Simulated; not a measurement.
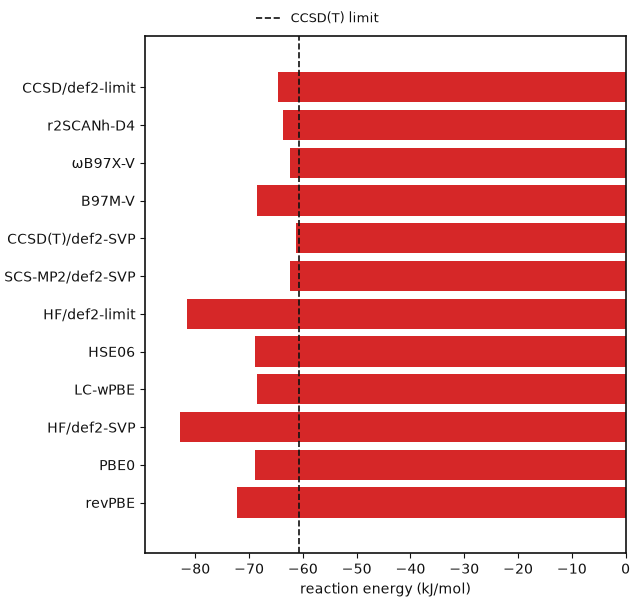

Electronic reaction energy of C₂H₁₀BNSi (BN([SiH3])CC) + H₂ ([H][H]) → CH₈BNSi (BN(C)[SiH3]) + CH₄ (C) (SMILES in brackets) at several levels (functionals in def2-TZVPP unless a basis is named), isolated molecules at PBE0-D4 triple-zeta geometries, minima by their frequencies, no zero-point or thermal terms. The line is frozen-core CCSD(T) at the basis limit (MP2 extrapolated from triple and quadruple zeta, plus CCSD(T) less MP2 in a smaller set). No dispersion term is added to HSE06, LC-wPBE, PBE0 and revPBE. The distance of CCSD(T)/def2-SVP, SCS-MP2/def2-SVP and HF/def2-SVP to the limit includes basis error.

Question: What range do the values span, the line included?

Answer: From −82.7 kJ/mol (HF/def2-SVP) to −60.7 kJ/mol (CCSD(T) limit).

Question: Give the values.

Answer:
```csv
level,kJ/mol,less CCSD(T) limit
CCSD/def2-limit,−64.6,−4.0
r2SCANh-D4,−63.8,−3.1
ωB97X-V,−62.4,−1.7
B97M-V,−68.6,−7.9
CCSD(T)/def2-SVP,−61.3,−0.6
SCS-MP2/def2-SVP,−62.5,−1.8
HF/def2-limit,−81.6,−21.0
HSE06,−68.9,−8.2
LC-wPBE,−68.5,−7.8
HF/def2-SVP,−82.7,−22.1
PBE0,−69.0,−8.3
revPBE,−72.3,−11.6
CCSD(T) limit,−60.7,0.0
```

Note: one conformer of each flexible molecule.
